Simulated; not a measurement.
# How bonds meet in 80GeO₂–20K₂O (mol %) glass

An 80GeO₂–20K₂O (mol %) glass at 3.50 g/cm³. 105 atoms were held at 4000 K as a melt, then quenched to 300 K at 10 K/ps, with the pair potential of Pedone and co-workers (2006). After that cell and atoms were relaxed with PBE.

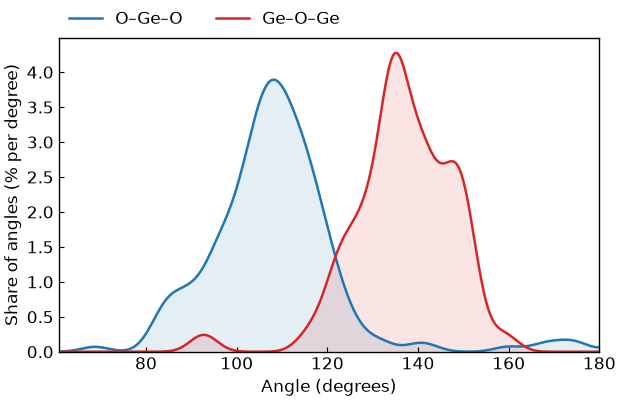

The O–Ge–O angles average 108.6° with a standard deviation of 14.9°; 23 of the 28 Ge atoms have four neighbours and 5 five, counted to 2.7 Å. The Ge–O–Ge angles average 136.6° with a standard deviation of 11.0°. The curves are smoothed by 3°.

Values given without a source come from calculations.

The run (cell relaxation, PBE, K2Ge4O9, 105 atoms, k-mesh 1×1×1, cutoff 420 eV) took 3.9 min on 4 threads of Intel Xeon 6975P-C (Granite Rapids), shared host.
